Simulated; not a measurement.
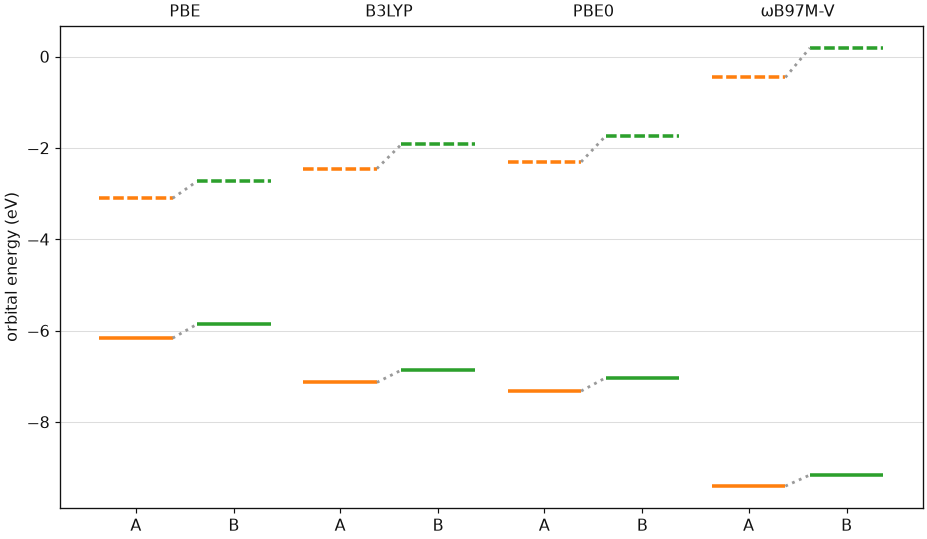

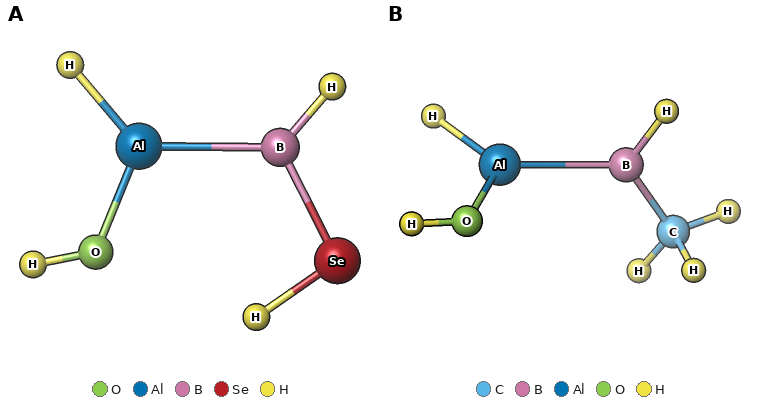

One change: A, AlBH₄SeO (SMILES [OH][AlH][BH][SeH]), becomes B, CH₆AlBO (SMILES C[BH][AlH][OH]). SeH on B is replaced by CH₃. HOMO (solid) and LUMO (dashed) computed in def2-TZVPP at PBE0-D4/def2-TZVP geometries, both minima by their frequencies, gas phase. Empty levels above zero depend strongly on the basis.

Question: What does the change do to HOMO and LUMO?

Answer: PBE: the HOMO rises by 0.31 eV, the LUMO rises by 0.37 eV, and the separation goes from 3.06 to 3.13 eV. B3LYP: the HOMO rises by 0.27 eV, the LUMO rises by 0.53 eV, and the separation goes from 4.68 to 4.94 eV. PBE0: the HOMO rises by 0.29 eV, the LUMO rises by 0.57 eV, and the separation goes from 5.02 to 5.29 eV. ωB97M-V: the HOMO rises by 0.24 eV, the LUMO rises by 0.65 eV, and the separation goes from 8.95 to 9.35 eV.

Question: Do the functionals agree on the effect?

Answer: They agree on the direction for both levels; the HOMO shift lies between 0.24 and 0.31 eV and the LUMO shift between 0.37 and 0.65 eV, while the separations themselves differ by up to 6.2 eV between functionals.

Caveats: one conformer of each flexible molecule.
